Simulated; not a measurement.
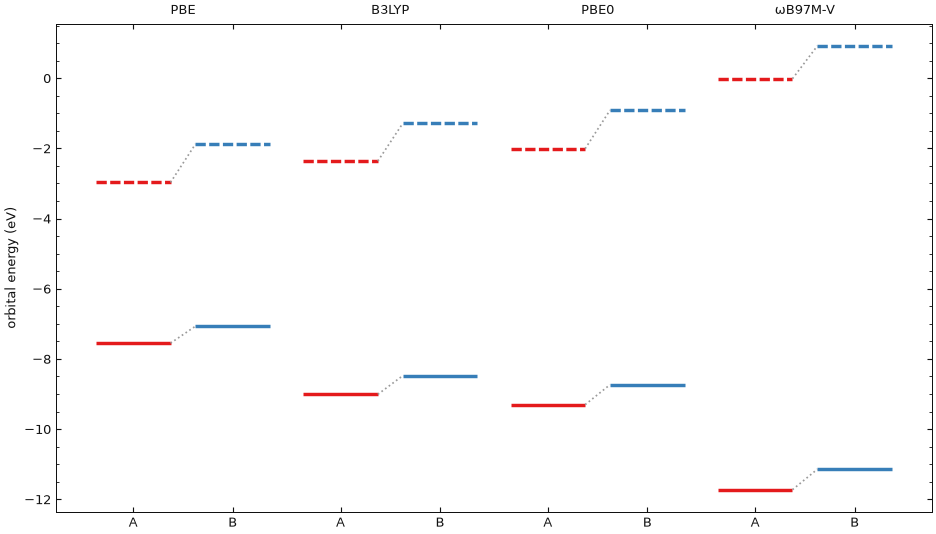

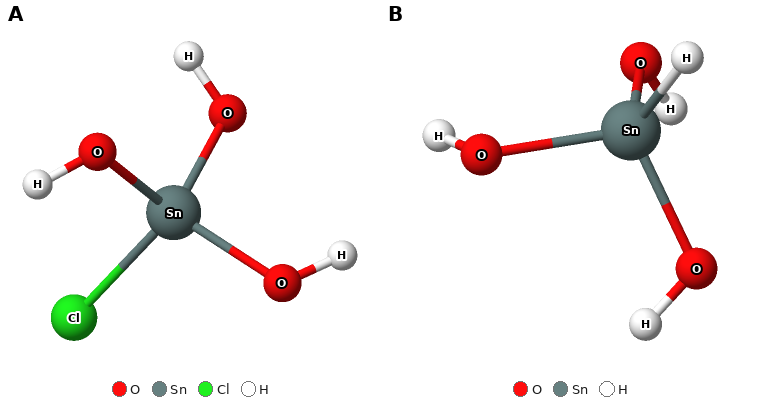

One change: A, SnH₃O₃Cl (SMILES [OH][Sn]([OH])([OH])[Cl]), becomes B, SnH₄O₃ (SMILES [OH][SnH]([OH])[OH]). Cl on Sn is replaced by H. HOMO (solid) and LUMO (dashed) computed in def2-TZVPP at PBE0-D4/def2-TZVP geometries, both minima by their frequencies, gas phase. Empty levels above zero depend strongly on the basis.

> What does the change do to HOMO and LUMO?

PBE: the HOMO rises by 0.48 eV, the LUMO rises by 1.09 eV, and the separation goes from 4.58 to 5.19 eV. B3LYP: the HOMO rises by 0.53 eV, the LUMO rises by 1.07 eV, and the separation goes from 6.65 to 7.19 eV. PBE0: the HOMO rises by 0.57 eV, the LUMO rises by 1.10 eV, and the separation goes from 7.29 to 7.82 eV. ωB97M-V: the HOMO rises by 0.58 eV, the LUMO rises by 0.93 eV, and the separation goes from 11.71 to 12.06 eV.

> Do the functionals agree on the effect?

They agree on the direction for both levels; the HOMO shift lies between 0.48 and 0.58 eV and the LUMO shift between 0.93 and 1.10 eV, while the separations themselves differ by up to 7.1 eV between functionals.

Caveats: core potentials past krypton; spin-orbit coupling is left out, and with Sn it can shift these values.
